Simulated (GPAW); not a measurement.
RuBr2 (1T monolayer), treated twice.

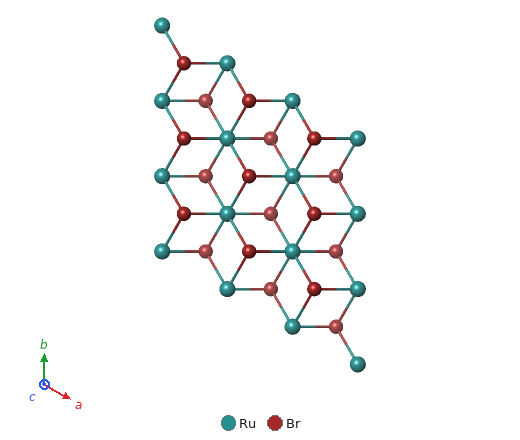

The structure (ruthenium teal, bromine red). 3×3×1 cells are drawn. Some periodic images of atoms are drawn too.

The cell holds 3 atoms: 1 Ru and 2 Br. Cell: a = 3.688 Å, b = 3.688 Å, c = 14.200 Å, α = 90.0°, β = 90.0°, γ = 120.0°. Vacuum lies along c.

```xyz
3
Lattice="3.6879 0.0000 0.0000 -1.8440 3.1938 0.0000 0.0000 0.0000 14.2000" Properties=species:S:1:pos:R:3
Ru    0.0000    0.0000    7.1000
Br    0.0000    2.1292    8.3819
Br    1.8440    1.0646    5.8181
```

The structure was relaxed with LDA. The runs that relaxed it are not among those shown.

The first (GPAW, one-shot HSE06 on LDA, PAW, 9×9×1 mesh, static) moved the gap on the mesh from 1.02 eV to 2.57 eV.

Q: What gap does the second give (GPAW, G0W0 on LDA, extrapolated in the cutoff, PAW, 9×9×1 mesh, screening to 80 eV, full frequency, Hilbert transform)?

2.19 eV, that is −0.39 eV from the first. The hybrid holds a fixed share of exchange, while G0W0 computes the screening of this system.

These stock PAW sets were not made for GW; the filled d or f shell of Br lies in the frozen core, which bears on start and correction.

In the G0W0, extrapolated in the cutoff run levels were corrected at 2 k points alone, so a gap called «on the mesh» is the least over those, and an edge elsewhere would be missed.

Measured cost of this study's runs, whether or not they are used above (GPAW, RuBr2, 3 atoms, k-mesh 9×9×1, cutoff 450 eV), all on 8 MPI ranks of Arm Neoverse V2, shared host:

| run | level | bands | screening cutoff | frequencies | wall time |
| --- | --- | --- | --- | --- | --- |
| SCF | LDA | – | – | – | 6.1 s |
| states at fixed density | LDA | 281 | – | – | 2.1 min |
| hybrid levels | HSE06 on LDA | – | – | – | 3.6 s |
| G0W0 | LDA | – | 80 eV | full frequency | 7.1 min |

Each time is that of one step. Some steps read the files of earlier runs, which need not all be listed here.

[Paths, hosts, dates, memory and timing lines, banners, echoed tables and standing remarks are left out of the program output.]

[Logs are printed without paths, hosts, clocks, repeated set-up lines and the standing remarks that a program may print on its own settings, such as how far it seeks lower states.]

[Runs of the session that timed out or met a known fault of the program may be left out.]

[Hosts, paths, dates, database ids (printed as entryN), source tags and the programs' standing remarks are cut or masked in the printed files.]
